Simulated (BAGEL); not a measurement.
# PBE0/6-31G(d) (density fitting with qzvpp-jkfit, spherical functions) run of C3H6O (methoxyethene)

What is the energy change on altering one bond length of C3H6O (methoxyethene) at PBE0/6-31G* (density fitting with qzvpp-jkfit, spherical functions)? 

The results are computed with BAGEL 1.2.2.

2 further runs of the same task are left out: 2 set aside as unsound or not needed. Runs told in other sessions of the task aren't counted.

## Step 1: The structure to begin with

The species is C3H6O (10 atoms), meant as a singlet with charge 0. SMILES: `C=COC`. Geometry: relaxed at PBE0-D4/def2-TZVP. This is one conformer, not always the lowest.

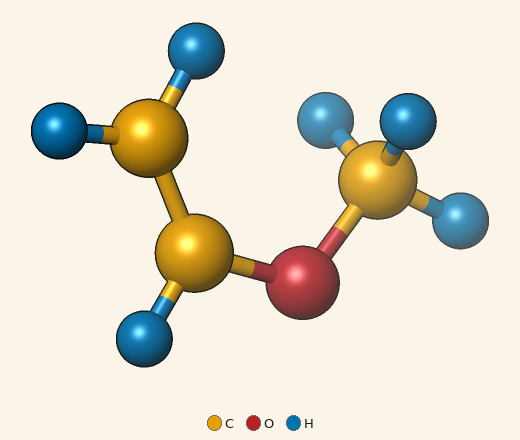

Viewed from a chosen angle; carbon amber, oxygen red, hydrogen blue.

## Step 2: The energy at PBE0/6-31G(d) (density fitting with qzvpp-jkfit, spherical functions)

input.json

```json
{ "bagel" : [

{
  "title" : "molecule",
  "basis" : "6-31gs.json",
  "df_basis" : "qzvpp-jkfit",
  "angstrom" : true,
  "geometry" : [
    { "atom" : "C", "xyz" : [       0.061100,       1.327000,       0.560400 ] },
    { "atom" : "C", "xyz" : [      -0.924700,       0.473000,       0.301200 ] },
    { "atom" : "O", "xyz" : [      -0.835900,      -0.758000,      -0.230900 ] },
    { "atom" : "C", "xyz" : [       0.458100,      -1.206300,      -0.556900 ] },
    { "atom" : "H", "xyz" : [       1.102900,       1.116300,       0.361700 ] },
    { "atom" : "H", "xyz" : [      -0.184400,       2.286300,       0.993500 ] },
    { "atom" : "H", "xyz" : [      -1.960900,       0.714900,       0.512600 ] },
    { "atom" : "H", "xyz" : [       0.345600,      -2.207000,      -0.970200 ] },
    { "atom" : "H", "xyz" : [       0.925000,      -0.551800,      -1.301000 ] },
    { "atom" : "H", "xyz" : [       1.096300,      -1.245600,       0.332600 ] }
  ]
},

{
  "title" : "ks",
  "xc_func" : "pbe0"
},

{
  "title" : "print",
  "file" : "orbitals.molden",
  "orbitals" : true
}

]}
```

The basis set 6-31G* is read from a file made from the Basis Set Exchange's data (not shown).

Launch:

```console
BAGEL_NUM_THREADS=1 BAGEL input.json > input.out
```

The log of the run:

```text
* using 1 threads per process

  ===============================================================
  ===============================================================

  *** Geometry ***

  { "atom" : "C", "xyz" : [      0.115462,      2.507667,      1.059003 ] },
  { "atom" : "C", "xyz" : [     -1.747430,      0.893840,      0.569186 ] },
  { "atom" : "O", "xyz" : [     -1.579622,     -1.432412,     -0.436338 ] },
  { "atom" : "C", "xyz" : [      0.865684,     -2.279577,     -1.052388 ] },
  { "atom" : "H", "xyz" : [      2.084179,      2.109501,      0.683514 ] },
  { "atom" : "H", "xyz" : [     -0.348465,      4.320481,      1.877443 ] },
  { "atom" : "H", "xyz" : [     -3.705564,      1.350965,      0.968674 ] },
  { "atom" : "H", "xyz" : [      0.653089,     -4.170626,     -1.833412 ] },
  { "atom" : "H", "xyz" : [      1.747997,     -1.042751,     -2.458534 ] },
  { "atom" : "H", "xyz" : [      2.071707,     -2.353843,      0.628523 ] },

  Number of auxiliary basis functions:      410

  Since a DF basis is specified, we compute 2- and 3-index integrals:
    o Being stored without compression. Storage requirement is 0.015 GB

  Number of basis functions:       68
  Number of electrons      :       32

    * METHOD: MOLECULE                             0.14

  *** Kohn-Sham DFT ***

    * Removing 18718 points whose weight is below 1.00e-10
    * Grid points: 130342

  === Nuclear Repulsion ===
   122.4126120626

       - DIIS with orbital gradients will be used.

  === KS iteration (pbe0 / 6-31gs.json) ===
      0       -161.04545578          0.17873027           0.27
      1       -151.61288035          0.17912315           0.29
      2       -148.49590703          0.29165131           0.28
      3       -174.41834678          0.16695173           0.28
      4       -188.87670954          0.10961739           0.28
      5       -191.88542575          0.05425126           0.27
      6       -192.08130824          0.04912564           0.30
      7       -192.78178309          0.01738341           0.28
      8       -192.87748148          0.00277133           0.28
      9       -192.87949634          0.00097099           0.27
     10       -192.87978946          0.00024842           0.26
     11       -192.87979627          0.00018371           0.27
     12       -192.87980630          0.00001586           0.28
     13       -192.87980633          0.00001137           0.27
     14       -192.87980638          0.00000227           0.27
     15       -192.87980638          0.00000085           0.28
     16       -192.87980638          0.00000029           0.27
     17       -192.87980638          0.00000005           0.29
     18       -192.87980638          0.00000003           0.28
     19       -192.87980638          0.00000000           0.29
    * SCF iteration converged.

    * Permanent dipole moment:
           (   -0.352860,     0.082943,     0.072197) a.u.

    * METHOD: KS                                   6.14

    * METHOD: PRINT                                0.01

  ===============================================================
```

Wall time 6.6 s (1 thread of Arm Neoverse V2, shared host); peak memory 0.4 GiB.

## Step 3: The distorted shape, same level

input.json

```json
{ "bagel" : [

{
  "title" : "molecule",
  "basis" : "6-31gs.json",
  "df_basis" : "qzvpp-jkfit",
  "angstrom" : true,
  "geometry" : [
    { "atom" : "C", "xyz" : [       0.016702,       1.942479,       0.826441 ] },
    { "atom" : "C", "xyz" : [      -0.969098,       1.088479,       0.567241 ] },
    { "atom" : "O", "xyz" : [      -0.835900,      -0.758000,      -0.230900 ] },
    { "atom" : "C", "xyz" : [       0.458100,      -1.206300,      -0.556900 ] },
    { "atom" : "H", "xyz" : [       1.058502,       1.731779,       0.627741 ] },
    { "atom" : "H", "xyz" : [      -0.228798,       2.901779,       1.259541 ] },
    { "atom" : "H", "xyz" : [      -2.005298,       1.330379,       0.778641 ] },
    { "atom" : "H", "xyz" : [       0.345600,      -2.207000,      -0.970200 ] },
    { "atom" : "H", "xyz" : [       0.925000,      -0.551800,      -1.301000 ] },
    { "atom" : "H", "xyz" : [       1.096300,      -1.245600,       0.332600 ] }
  ]
},

{
  "title" : "ks",
  "xc_func" : "pbe0"
},

{
  "title" : "print",
  "file" : "orbitals.molden",
  "orbitals" : true
}

]}
```

The basis set 6-31G* is read from a file made from the Basis Set Exchange's data (not shown).

Launch:

```console
BAGEL_NUM_THREADS=1 BAGEL input.json > input.out
```

The log of the run:

```text
* using 1 threads per process

  ===============================================================
  ===============================================================

  *** Geometry ***

  { "atom" : "C", "xyz" : [      0.031562,      3.670753,      1.561747 ] },
  { "atom" : "C", "xyz" : [     -1.831330,      2.056927,      1.071930 ] },
  { "atom" : "O", "xyz" : [     -1.579622,     -1.432412,     -0.436338 ] },
  { "atom" : "C", "xyz" : [      0.865684,     -2.279577,     -1.052388 ] },
  { "atom" : "H", "xyz" : [      2.000279,      3.272588,      1.186259 ] },
  { "atom" : "H", "xyz" : [     -0.432366,      5.483568,      2.380188 ] },
  { "atom" : "H", "xyz" : [     -3.789464,      2.514052,      1.471418 ] },
  { "atom" : "H", "xyz" : [      0.653089,     -4.170626,     -1.833412 ] },
  { "atom" : "H", "xyz" : [      1.747997,     -1.042751,     -2.458534 ] },
  { "atom" : "H", "xyz" : [      2.071707,     -2.353843,      0.628523 ] },

  Number of auxiliary basis functions:      410

  Since a DF basis is specified, we compute 2- and 3-index integrals:
    o Being stored without compression. Storage requirement is 0.015 GB

  Number of basis functions:       68
  Number of electrons      :       32

    * METHOD: MOLECULE                             0.15

  *** Kohn-Sham DFT ***

    * Removing 17372 points whose weight is below 1.00e-10
    * Grid points: 131688

  === Nuclear Repulsion ===
   108.2933486569

       - DIIS with orbital gradients will be used.

  === KS iteration (pbe0 / 6-31gs.json) ===
      0       -165.13246780          0.15744266           0.28
      1       -155.95621373          0.16467197           0.28
      2       -144.75705605          0.26592199           0.26
      3       -176.85467166          0.14255054           0.27
      4       -191.45305944          0.05944406           0.27
      5       -192.53942397          0.02493894           0.27
      6       -192.41338002          0.03066088           0.28
      7       -192.74215092          0.00842542           0.27
      8       -192.74123239          0.00825053           0.28
      9       -192.76557572          0.00105376           0.29
     10       -192.76593080          0.00026793           0.27
     11       -192.76595651          0.00006420           0.27
     12       -192.76595759          0.00002789           0.26
     13       -192.76595786          0.00000517           0.25
     14       -192.76595787          0.00000324           0.28
     15       -192.76595787          0.00000124           0.27
     16       -192.76595787          0.00000103           0.26
     17       -192.76595787          0.00000025           0.28
     18       -192.76595787          0.00000008           0.27
     19       -192.76595787          0.00000002           0.29
     20       -192.76595787          0.00000001           0.29
    * SCF iteration converged.

    * Permanent dipole moment:
           (   -0.446814,    -0.697171,    -0.249236) a.u.

    * METHOD: KS                                   6.30

    * METHOD: PRINT                                0.01

  ===============================================================
```

It took 6.9 s on 1 thread of Arm Neoverse V2, shared host; peak memory 0.41 GiB.

## Step 4: Outcome

At PBE0/6-31G* (density fitting with qzvpp-jkfit, spherical functions):

| quantity | value |
| --- | --- |
| first shape: total energy | -192.87981 Eh |
| first shape: dipole moment | 0.94 D |
| first shape: HOMO energy | -6.40 eV |
| first shape: LUMO energy | 1.50 eV |
| first shape: HOMO–LUMO gap | 7.90 eV |
| distorted shape: total energy | -192.76596 Eh |
| distorted shape: dipole moment | 2.20 D |
| distorted shape: HOMO energy | -6.77 eV |
| distorted shape: LUMO energy | -1.52 eV |
| distorted shape: HOMO–LUMO gap | 5.25 eV |
| energy change with the C2–O3 bond stretched from 1.344 to 2.016 Å | 3.098 eV |

What this shows: With the C2–O3 bond stretched from 1.344 to 2.016 Å the energy rises by 3.10 eV (299 kJ/mol). The first shape isn't relaxed at this level, so the change isn't measured from a minimum.
